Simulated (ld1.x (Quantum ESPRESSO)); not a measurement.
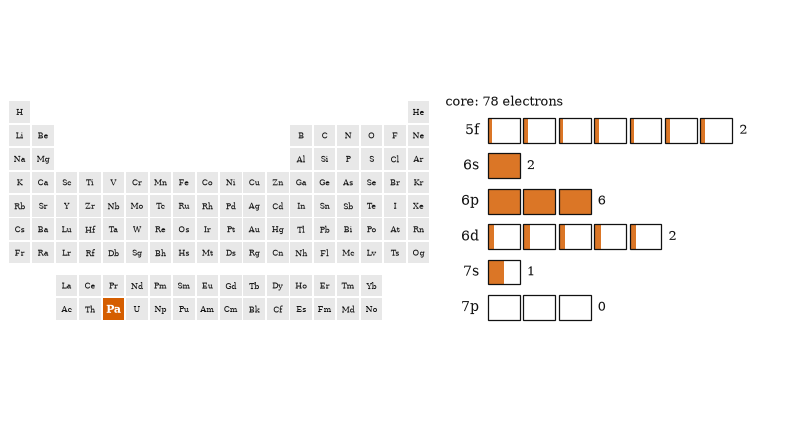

*Left, the place of protactinium in the periodic table; right, the valence shells of the reference configuration: a box for each of the 2l + 1 orbitals, shaded by the share of the shell that is filled, with the electron count at the right.*

## Pa: pseudopotential generation

Protactinium (Pa, Z = 91), core [Xe] 4f14 5d10, reference valence 5f2 6s2 6p6 6d2 7s1 7p0, valence charge 13. Level asked for: PAW potential, LDA (PZ), scalar-relativistic, made with ld1.x (Quantum ESPRESSO) 7.5.

## The input
```
 &input
   title='Pa', zed=91., rel=1, dft='PZ', iswitch=3,
   config='[Rn] 5f2 6d2 7s1 7p0',
   nld=4, rlderiv=3.80, eminld=-5.0, emaxld=5.0, deld=0.02
 /
 &inputp
   pseudotype=3, lpaw=.true., tm=.true., lloc=-1, rcloc=2.40,
   nlcc=.true., new_core_ps=.true., rcore=1.80,
   which_augfun='PSQ', rmatch_augfun_nc=.true.,
   file_pseudopw='Pa.UPF', file_wfcaegen='ae.wfc', file_wfcncgen='nc.wfc', file_beta='beta', file_chi='chi', file_wfcusgen='us.wfc'
 /
8
6S  1  0   2.00   0.00  2.25  2.60  0.0
7S  2  0   1.00   0.00  2.25  2.60  0.0
6P  2  1   6.00   0.00  2.40  3.10  0.0
7P  3  1   0.00   0.00  2.40  3.10  0.0
6D  3  2   2.00   0.00  3.20  3.50  0.0
6D  3  2   0.00   3.65  3.20  3.50  0.0
5F  4  3   2.00   0.00  1.45  1.75  0.0
5F  4  3   0.00   0.20  1.45  1.75  0.0
 &test
   configts(1)='5f2 6s2 6p6 6d2 7s1 7p0'
 /
```

Hardware: 1 CPU thread, shared host.

Launched with:
```bash
ld1.x < Pa.in > Pa.out
```

## The program's output
```
     Program LD1 v.7.5
     --------------------------- All-electron run ----------------------------

     Pa
     scalar relativistic calculation

     atomic number is 91.00
     dft =PZ   lsd =0 sic =0 latt =0  beta=0.20 tr2=1.0E-14
     Exchange-correlation= PZ
                           (   1   1   0   0   0   0   0)
     mesh =1291 r(mesh) = 100.90107 a.u. xmin = -7.00 dx = 0.01250
     1 Ry =  13.60569312 eV, c = 137.03599908

     n l     nl                  e(Ry)          e(Ha)          e(eV)
     1 0     1S 1( 2.00)     -8303.1157     -4151.5578   -112969.6435
     2 0     2S 1( 2.00)     -1546.0035      -773.0018    -21034.4495
     2 1     2P 1( 6.00)     -1288.8650      -644.4325    -17535.9022
     3 0     3S 1( 2.00)      -388.7486      -194.3743     -5289.1940
     3 1     3P 1( 6.00)      -317.2124      -158.6062     -4315.8940
     4 0     4S 1( 2.00)       -98.2018       -49.1009     -1336.1032
     4 1     4P 1( 6.00)       -74.8318       -37.4159     -1018.1381
     3 2     3D 1(10.00)      -254.2082      -127.1041     -3458.6785
     5 0     5S 1( 2.00)       -21.6065       -10.8032      -293.9712
     5 1     5P 1( 6.00)       -14.4132        -7.2066      -196.1011
     4 2     4D 1(10.00)       -51.0088       -25.5044      -694.0102
     6 0     6S 1( 2.00)        -3.3135        -1.6567       -45.0824
     5 2     5D 1(10.00)        -6.7878        -3.3939       -92.3521
     4 3     4F 1(14.00)       -25.6083       -12.8041      -348.4182
     6 1     6P 1( 6.00)        -1.5998        -0.7999       -21.7660
     5 3     5F 1( 2.00)        -0.1280        -0.0640        -1.7412
     6 2     6D 1( 2.00)        -0.1519        -0.0760        -2.0672
     7 0     7S 1( 1.00)        -0.2963        -0.1482        -4.0319
     7 1     7P 1( 0.00)        -0.0830        -0.0415        -1.1289

     final scf error:  6.4E-15 reached in  31 iterations

     Etot =  -54384.397314 Ry,  -27192.198657 Ha, -739937.420531 eV

     Ekin =   63734.141855 Ry,   31867.070927 Ha,  867147.175534 eV
     Encl = -137516.342301 Ry,  -68758.171150 Ha,-1871005.152744 eV
     Eh   =   20296.178837 Ry,   10148.089418 Ha,  276143.580823 eV
     Exc  =    -898.375704 Ry,    -449.187852 Ha,  -12223.024144 eV

     normalization and overlap integrals

     s(1S/1S) =  1.000000  <r> =   0.0139  <r2> =    0.0003  r(max) =   0.0082
     s(2S/2S) =  1.000000  <r> =   0.0582  <r2> =    0.0040  r(max) =   0.0492
     s(2P/2P) =  1.000000  <r> =   0.0541  <r2> =    0.0036  r(max) =   0.0419
     s(3S/3S) =  1.000000  <r> =   0.1503  <r2> =    0.0259  r(max) =   0.1390
     s(3P/3P) =  1.000000  <r> =   0.1543  <r2> =    0.0276  r(max) =   0.1407
     s(4S/4S) =  1.000000  <r> =   0.3260  <r2> =    0.1199  r(max) =   0.3093
     s(4P/4P) =  1.000000  <r> =   0.3509  <r2> =    0.1398  r(max) =   0.3293
     s(3D/3D) =  1.000000  <r> =   0.1403  <r2> =    0.0230  r(max) =   0.1152
     s(5S/5S) =  1.000000  <r> =   0.6814  <r2> =    0.5189  r(max) =   0.6467
     s(5P/5P) =  1.000000  <r> =   0.7678  <r2> =    0.6617  r(max) =   0.7147
     s(4D/4D) =  1.000000  <r> =   0.3644  <r2> =    0.1528  r(max) =   0.3334
     s(6S/6S) =  1.000000  <r> =   1.5079  <r2> =    2.5408  r(max) =   1.3863
     s(5D/5D) =  1.000000  <r> =   0.9068  <r2> =    0.9342  r(max) =   0.8201
     s(4F/4F) =  1.000000  <r> =   0.3623  <r2> =    0.1539  r(max) =   0.2906
     s(6P/6P) =  1.000000  <r> =   1.8703  <r2> =    3.9442  r(max) =   1.6514
     s(5F/5F) =  1.000000  <r> =   1.6457  <r2> =    3.5678  r(max) =   1.1070
     s(6D/6D) =  1.000000  <r> =   3.4678  <r2> =   14.5432  r(max) =   2.5260
     s(7S/7S) =  1.000000  <r> =   4.1878  <r2> =   19.8556  r(max) =   3.5846
     s(7P/7P) =  1.000000  <r> =   6.2761  <r2> =   45.1916  r(max) =   5.2155

     ------------------------ End of All-electron run ------------------------

     --------------------- Generating PAW atomic setup --------------------

      Generating local potential from pseudized AE potential:
      Matching radius rcloc =   2.4000

      Local pseudo, rcloc= 2.373 Estimated cut-off energy=     4.46 Ry

      Computing core charge for nlcc:

       r > 1.80 : true rho core
      Core charge pseudized with two Bessel functions
      Integrated core pseudo-charge :   6.33
      Wfc-us  6S rcutus= 2.623  Estimated cut-off energy=     8.30 Ry
      Wfc-us  7S rcutus= 2.623  Estimated cut-off energy=    16.79 Ry
      Wfc-us  6P rcutus= 3.124  Estimated cut-off energy=     8.91 Ry
      Wfc-us  7P rcutus= 3.124  Estimated cut-off energy=    16.56 Ry
      Wfc-us  6D rcutus= 3.540  Estimated cut-off energy=     9.14 Ry
      Wfc-us  6D rcutus= 3.540  Estimated cut-off energy=    11.45 Ry
      Wfc-us  5F rcutus= 1.758  Estimated cut-off energy=    50.80 Ry
      Wfc-us  5F rcutus= 1.758  Estimated cut-off energy=    52.40 Ry

     Required augmentation: PSQ   radius:    3.500000

     Q pseudized with Bessel functions
     Expected ecutrho=     279.8560 due to l1=  3   l2=  3

 %%%%%%%%%%%%%%%%%%%%%%%%%%%%%%%%%%%%%%%%%%%%%%%%%%%%%%%%%%%%%%%%%%%%%%%%%%%%%%
     Error in routine new_paw_hamiltonian (1):
     negative rho
 %%%%%%%%%%%%%%%%%%%%%%%%%%%%%%%%%%%%%%%%%%%%%%%%%%%%%%%%%%%%%%%%%%%%%%%%%%%%%%

     stopping ...
```

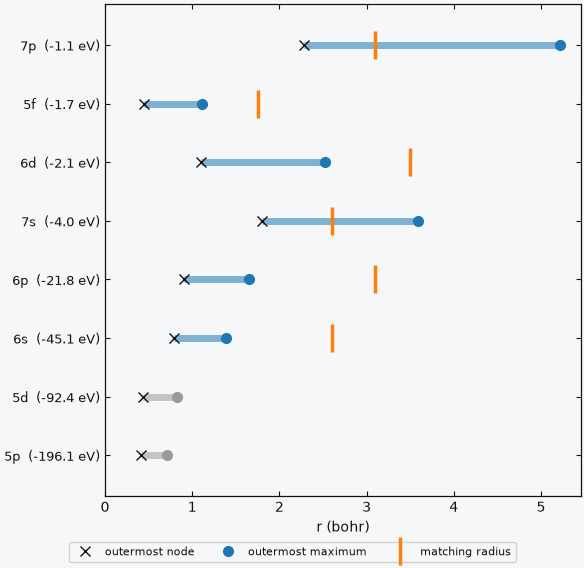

*Outer shells of the all-electron reference atom: each bar runs from the outermost node (or the nucleus) to the outermost maximum of u(r); the tick is the radius chosen for the pseudo-wave. Shells without a tick have no pseudo-wave of their own. Levels, nodes and maxima are from ld1.x, scalar-relativistic.*

- Radii against the shells: 6s: 2.60 bohr, outside the maximum; 6p: 3.10 bohr, outside the maximum; 7s: 2.60 bohr, between node and maximum; 6d: 3.50 bohr, outside the maximum; 5f: 1.75 bohr, outside the maximum; 7p: 3.10 bohr, between node and maximum.

## What the run reported

- outcome: ended with an error

## Diagnosis

The generator stopped with the message “new_paw_hamiltonian: negative rho”. In words: the spherical valence density built from the smooth waves and the augmentation charge turned negative at some radius.

Cost: the run behind this lasted 0.24 s of wall time on one thread (processor not recorded).
